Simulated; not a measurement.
# Calculations on SiNH5O and related structures

### Relaxation

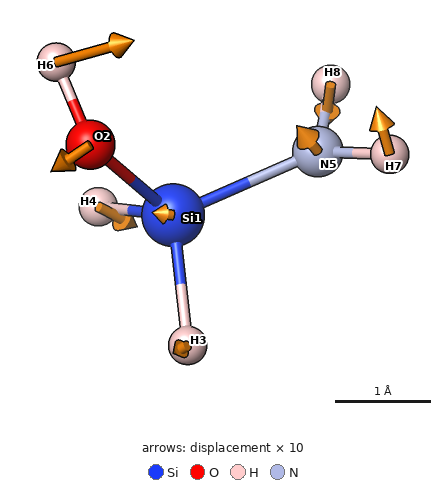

A relaxation of SiNH5O. The starting structure is drawn; orange arrows show the displacements, magnified 10 times. The two geometries are superimposed by the best rigid fit.

Style: ball-and-stick. Shown at a tilt.

The calculation used RKS PBE0-D4/def2-TZVP.

Input file:
```yaml
crystal:
  periodic: [false, false, false]
  atoms:
    - {symbol: Si, position_ang: [-0.263060, -0.899762, 0.166328]}
    - {symbol: O, position_ang: [0.917399, -0.093412, 1.033892]}
    - {symbol: H, position_ang: [0.541181, -1.664248, -0.806950]}
    - {symbol: H, position_ang: [-1.040146, -1.742296, 1.108401]}
    - {symbol: N, position_ang: [-1.387432, 0.079387, -0.646545]}
    - {symbol: H, position_ang: [0.640595, 0.353205, 1.836999]}
    - {symbol: H, position_ang: [-1.121526, 0.677469, -1.411925]}
    - {symbol: H, position_ang: [-2.260636, 0.356372, -0.232108]}
basis:
  gaussian: {orbitals: def2-TZVP}
hamiltonian: {xc: pbe0, dispersion: d4}
relax: {f_tol: 0.005, max_steps: 200}
```

Launched with:
```bash
dft run in.yaml --threads 4 --pin off --events-out ev --progress --plain --max-ram 9574MiB
```

> Atoms of which element are displaced furthest, and by how much?

Hydrogen: up to 0.10 Å, against 0.05 Å for oxygen.

> What happened in the run?

The energy falls by 0.014 eV in 11 geometry steps. The largest force component goes from 0.65 to 0.003 eV/Å. The largest move after the best rigid fit is that of H6, 0.10 Å. By element the largest moves are H 0.10 Å, O 0.05 Å, N 0.04 Å, Si 0.03 Å. Among the contacts that change: Si1–O2 1.672 → 1.649 Å, Si1–N5 1.698 → 1.705 Å. Bond angles that change, for instance: O2–Si1–H4 108.3° → 110.6°. Cost: 13 s on 4 threads of Arm Neoverse V2 (shared host).

### Relaxation

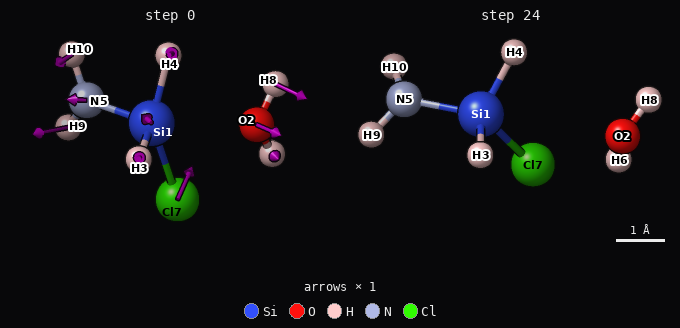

The structure of SiNH6OCl (started from a transition state, displaced along its imaginary mode) before (left) and after (right) a relaxation, at one scale. The purple arrows give the displacements, at their true length.

A ball-and-stick model, seen at a tilt.

Level of theory: RKS PBE0-D4/def2-TZVP. Settings: force threshold 0.005 eV/Å; at most 200 steps.

**Describe what moved and what it gained.**

The energy falls by 15.7 kcal/mol in 21 accepted moves (24 points after the start). The largest force component goes from 1.6 to 0.0036 eV/Å. The line search rejected the trial steps at points 8, 12, 15 of the run, counted from 0. The forces were under the threshold at step 18 (counted from 0), but the run went on from there. The largest move after the best rigid fit is that of H9, 1.18 Å. By element the largest moves are H 1.18 Å, Cl 0.96 Å, O 0.80 Å, N 0.51 Å, Si 0.45 Å. Near-neighbour distances that change, for instance: Si1–O2 2.226 → 3.240 Å, Si1–H4 1.527 → 1.475 Å, Si1–N5 1.741 → 1.701 Å, N5–H9 0.976 → 1.007 Å. Bond angles that change, for instance: H4–Si1–Cl7 145.4° → 105.5°, N5–Si1–Cl7 94.4° → 113.5°, H4–Si1–N5 95.2° → 108.1°. Cost: 53 s on 4 threads of Arm Neoverse V2 (shared host).

### Reaction

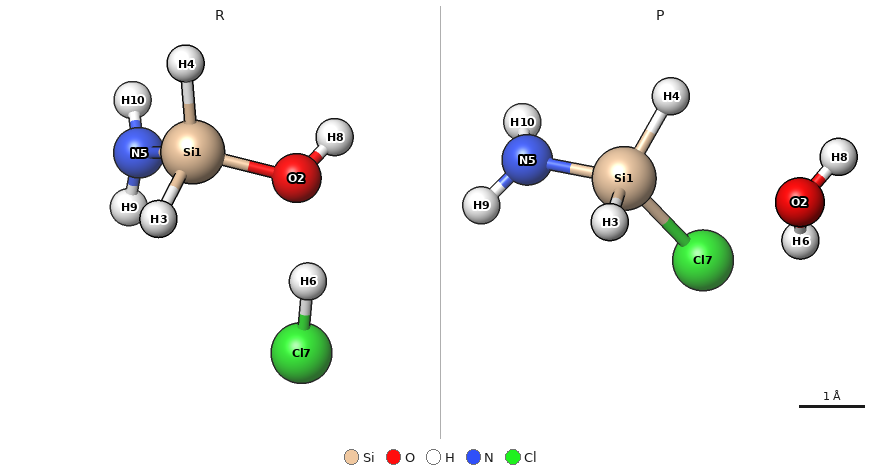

Reactant (R) and product (P) of one elementary step of SiNH6OCl. Style: ball-and-stick. Shown at a tilt.

Stationary points at PBE0-D4/def2-TZVP, single-point energies with CCSD(T)/CBS, PBE0-D4, B3LYP-D4 (def2-TZVPP where no basis is named). The energies are electronic, without zero-point or thermal terms, and both ends are the minima reached downhill from the saddle, with any fragments still in contact. CCSD(T)/CBS stands for a frozen-core estimate: MP2 correlation extrapolated from def2-TZVPP and def2-QZVPP, CCSD(T) minus MP2 from the smaller set.

Predict the saddle point between them and the barrier.

Answer. Counted by bonded pieces, R holds HCl + SiH₅NO and P holds H₂O + SiH₄NCl. From R over the saddle to P, bonds form: Si1–Cl7 (3.88 → 2.26 → 2.09 Å), O2–H6 (1.81 → 0.97 → 0.96 Å). Bonds break: Si1–O2 (1.67 → 2.00 → 3.24 Å), H6–Cl7 (1.31 → 2.23 → 2.57 Å). The saddle has one imaginary mode, 96i cm⁻¹. With CCSD(T)/CBS the barrier is 18.1 kcal/mol from R and 17.1 kcal/mol from P, and P lies 1.0 kcal/mol above R.

```tsv
level	barrier from R (kcal/mol)	barrier from P (kcal/mol)	P less R (kcal/mol)
CCSD(T)/CBS	18.1	17.1	1.0
PBE0-D4	16.3	15.7	0.7
B3LYP-D4	19.8	17.6	2.2
```

The saddle point in the same view, with dashed sticks for the bonds that form or break:

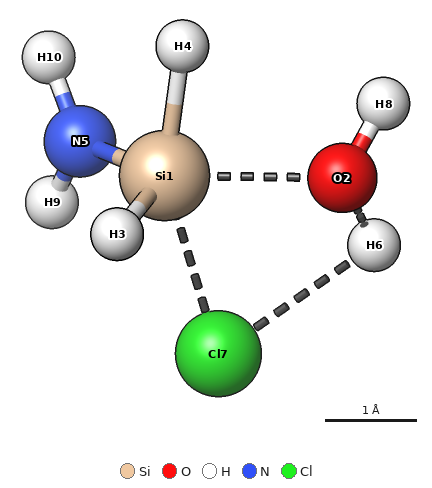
